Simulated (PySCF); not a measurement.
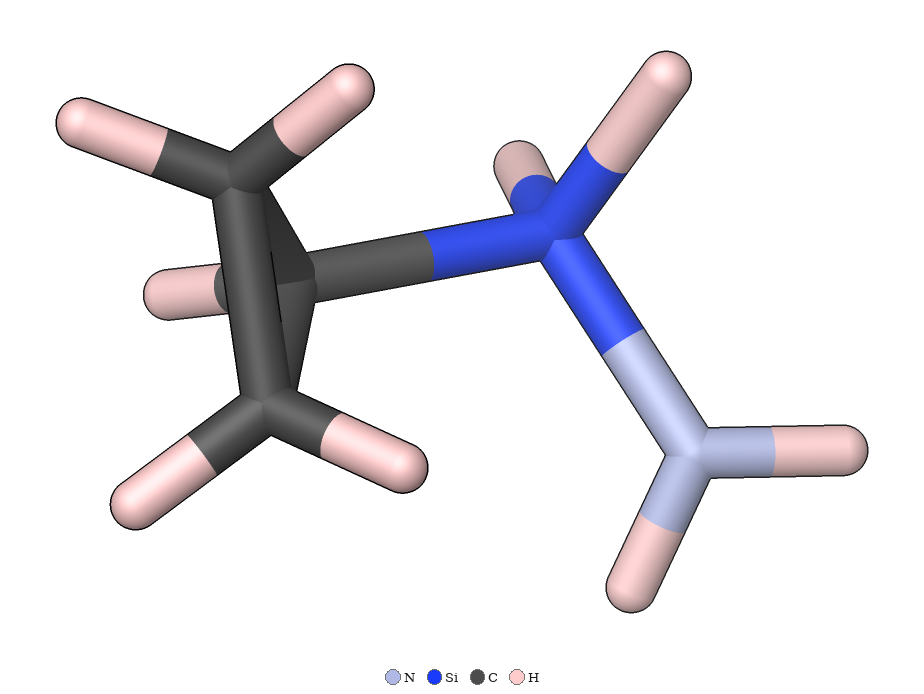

Geometry: an image of a reaction path computed with GFN2-xTB, not a minimum. Properties computed with PBE0/pcSseg-1, gas phase (PySCF 2.14.0).

Computed properties:

The species is C₃H₉NSi (`N[SiH2]C1CC1`).
- dipole moment: 1.04 D
- HOMO energy (Kohn–Sham orbital): −7.19 eV
- LUMO energy (Kohn–Sham orbital): 0.93 eV
- HOMO–LUMO gap: 8.13 eV

The PBE0/pcSseg-1 NMR shielding run behind this (14 atoms in its input) needed 8 s of wall time on one thread of Intel Xeon 6975P-C, with a peak memory of 0.69 GiB. The host was shared with other jobs, which can slow a run.
